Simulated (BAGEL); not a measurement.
# C2H4BFS (SMILES C=CSBF): HF/def2-SVP (density fitting with qzvpp-jkfit)

Aim: the vertical singlet–triplet gap of C2H4BFS at HF/def2-SVP (density fitting with qzvpp-jkfit), from 2 runs. 

The calculation is run with BAGEL 1.2.2.

2 further runs of the same task are left out: 2 that didn't finish.

### 1 Starting point

C2H4BFS: 9 atoms, total charge 0, spin state singlet. SMILES: `C=CSBF`. Geometry: relaxed at GFN2-xTB. This is one conformer, not always the lowest.

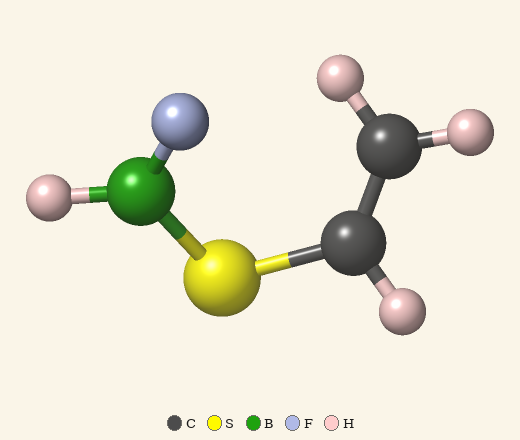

The structure, seen from a chosen angle (carbon dark grey, sulfur yellow, boron green, fluorine light blue, hydrogen pink).

### 2 A single-point energy at HF/def2-SVP (density fitting with qzvpp-jkfit)

The input, input.json:

```json
{ "bagel": [

{
  "title": "molecule",
  "basis": "svp",
  "df_basis": "qzvpp-jkfit",
  "angstrom": "true",
  "geometry": [
    { "atom": "C", "xyz": [    0.314210,   -0.829240,   -1.162870 ] },
    { "atom": "C", "xyz": [    0.569340,   -1.004450,    0.118080 ] },
    { "atom": "S", "xyz": [   -0.363990,   -0.303720,    1.464740 ] },
    { "atom": "B", "xyz": [   -0.715700,    1.364800,    0.981420 ] },
    { "atom": "F", "xyz": [   -0.271300,    1.870360,   -0.152360 ] },
    { "atom": "H", "xyz": [    0.925250,   -1.300330,   -1.913950 ] },
    { "atom": "H", "xyz": [   -0.489450,   -0.208100,   -1.516850 ] },
    { "atom": "H", "xyz": [    1.359750,   -1.642070,    0.479810 ] },
    { "atom": "H", "xyz": [   -1.328110,    2.052740,    1.701990 ] }
  ]
},
{ "title": "hf" },
{ "title": "print", "file": "orbitals.molden", "orbitals": "true" }

]}
```

Started as:

```
$ BAGEL_NUM_THREADS=1 BAGEL input.json > input.out
```

The log of the run:

```text
* using 1 threads per process

  ===============================================================
  ===============================================================

  *** Geometry ***

  { "atom" : "C", "xyz" : [      0.593771,     -1.567036,     -2.197506 ] },
  { "atom" : "C", "xyz" : [      1.075897,     -1.898135,      0.223139 ] },
  { "atom" : "S", "xyz" : [     -0.687841,     -0.573948,      2.767957 ] },
  { "atom" : "B", "xyz" : [     -1.352477,      2.579098,      1.854615 ] },
  { "atom" : "F", "xyz" : [     -0.512683,      3.534468,     -0.287919 ] },
  { "atom" : "H", "xyz" : [      1.748469,     -2.457268,     -3.616841 ] },
  { "atom" : "H", "xyz" : [     -0.924926,     -0.393252,     -2.866431 ] },
  { "atom" : "H", "xyz" : [      2.569555,     -3.103063,      0.906709 ] },
  { "atom" : "H", "xyz" : [     -2.509764,      3.879116,      3.216295 ] },

  Number of auxiliary basis functions:      502

  Since a DF basis is specified, we compute 2- and 3-index integrals:
    o Being stored without compression. Storage requirement is 0.035 GB

  Number of basis functions:       94
  Number of electrons      :       46

    * METHOD: MOLECULE                             0.27

  *** RHF ***

  === Nuclear Repulsion ===
   200.0857091103

      * DIIS with orbital gradients will be used.

  === RHF iteration (svp) ===
      0       -599.30745237          0.01546853           0.08
      1       -599.43519091          0.00914156           0.07
      2       -599.48316499          0.00150847           0.07
      3       -599.48537993          0.00038233           0.07
      4       -599.48550541          0.00010897           0.07
      5       -599.48552663          0.00003513           0.07
      6       -599.48552906          0.00001050           0.07
      7       -599.48552923          0.00000344           0.07
      8       -599.48552925          0.00000128           0.07
      9       -599.48552925          0.00000056           0.07
     10       -599.48552925          0.00000016           0.08
     11       -599.48552925          0.00000007           0.07
     12       -599.48552925          0.00000002           0.08
     13       -599.48552925          0.00000001           0.07
    * SCF iteration converged.

    * Permanent dipole moment:
           (   -0.114616,     0.230273,     0.241540) a.u.

    * METHOD: HF                                   1.24

    * METHOD: PRINT                                0.02

  ===============================================================
```

Run time: 1.7 s. Hardware: 1 thread of Arm Neoverse V1, shared host; peak memory 0.14 GiB.

### 3 The triplet, same level

The input, calc.json:

```json
{ "bagel": [

{
  "title": "molecule",
  "basis": "svp",
  "df_basis": "qzvpp-jkfit",
  "angstrom": true,
  "geometry": [
    { "atom": "C", "xyz": [    0.314210,   -0.829240,   -1.162870 ] },
    { "atom": "C", "xyz": [    0.569340,   -1.004450,    0.118080 ] },
    { "atom": "S", "xyz": [   -0.363990,   -0.303720,    1.464740 ] },
    { "atom": "B", "xyz": [   -0.715700,    1.364800,    0.981420 ] },
    { "atom": "F", "xyz": [   -0.271300,    1.870360,   -0.152360 ] },
    { "atom": "H", "xyz": [    0.925250,   -1.300330,   -1.913950 ] },
    { "atom": "H", "xyz": [   -0.489450,   -0.208100,   -1.516850 ] },
    { "atom": "H", "xyz": [    1.359750,   -1.642070,    0.479810 ] },
    { "atom": "H", "xyz": [   -1.328110,    2.052740,    1.701990 ] }
  ]
},
{ "title": "uhf", "nopen": 2 },
{ "title": "print", "file": "orbitals.molden", "orbitals": true }

]}
```

Started as:

```
$ BAGEL_NUM_THREADS=1 BAGEL calc.json > calc.out
```

The log of the run:

```text
* using 1 threads per process

  ===============================================================
  ===============================================================

  *** Geometry ***

  { "atom" : "C", "xyz" : [      0.593771,     -1.567036,     -2.197506 ] },
  { "atom" : "C", "xyz" : [      1.075897,     -1.898135,      0.223139 ] },
  { "atom" : "S", "xyz" : [     -0.687841,     -0.573948,      2.767957 ] },
  { "atom" : "B", "xyz" : [     -1.352477,      2.579098,      1.854615 ] },
  { "atom" : "F", "xyz" : [     -0.512683,      3.534468,     -0.287919 ] },
  { "atom" : "H", "xyz" : [      1.748469,     -2.457268,     -3.616841 ] },
  { "atom" : "H", "xyz" : [     -0.924926,     -0.393252,     -2.866431 ] },
  { "atom" : "H", "xyz" : [      2.569555,     -3.103063,      0.906709 ] },
  { "atom" : "H", "xyz" : [     -2.509764,      3.879116,      3.216295 ] },

  Number of auxiliary basis functions:      502

  Since a DF basis is specified, we compute 2- and 3-index integrals:
    o Being stored without compression. Storage requirement is 0.035 GB

  Number of basis functions:       94
  Number of electrons      :       46

    * METHOD: MOLECULE                             0.26

  *** Open-shell HF ***

  === Nuclear Repulsion ===
   200.0857091103

      * DIIS with orbital gradients will be used.

  === UHF iteration (svp) ===
      0       -599.06989058          0.03532839           0.16
      1       -599.21235102          0.02590062           0.15
      2       -599.27549766          0.01851099           0.15
      3       -599.33762276          0.00279015           0.15
      4       -599.34807946          0.00216394           0.15
      5       -599.35622478          0.00152606           0.16
      6       -599.36154466          0.00054000           0.15
      7       -599.36169780          0.00025898           0.15
      8       -599.36178870          0.00009826           0.15
      9       -599.36180743          0.00005286           0.15
     10       -599.36181383          0.00002541           0.15
     11       -599.36181502          0.00001088           0.15
     12       -599.36181532          0.00000515           0.15
     13       -599.36181539          0.00000252           0.15
     14       -599.36181542          0.00000125           0.15
     15       -599.36181542          0.00000058           0.15
     16       -599.36181543          0.00000029           0.15
     17       -599.36181543          0.00000017           0.15
     18       -599.36181543          0.00000009           0.15
     19       -599.36181543          0.00000004           0.15
     20       -599.36181543          0.00000002           0.15
     21       -599.36181543          0.00000001           0.15
    * SCF iteration converged.

    * S^2 (UHF) is 2.0249

    * Permanent dipole moment:
           (   -0.133498,     0.255207,     0.135518) a.u.

    * METHOD: UHF                                  3.52

    * METHOD: PRINT                                0.02

  ===============================================================
```

Run time: 4.2 s. Hardware: 1 thread of Arm Neoverse V1, shared host; peak memory 0.14 GiB.

### 4 Results

At HF/def2-SVP (density fitting with qzvpp-jkfit):

| quantity | value |
| --- | --- |
| singlet: total energy | -599.48553 Eh |
| singlet: dipole moment | 0.90 D |
| singlet: HOMO energy | -9.67 eV |
| singlet: LUMO energy | 3.09 eV |
| singlet: HOMO–LUMO gap | 12.76 eV |
| triplet: total energy | -599.36182 Eh |
| triplet: dipole moment | 0.81 D |
| triplet: ⟨S²⟩ | 2.025 |
| vertical energy of the triplet above the singlet | 3.366 eV |

**Reading.** At this shape the triplet lies 3.37 eV (78 kcal/mol) above the singlet.
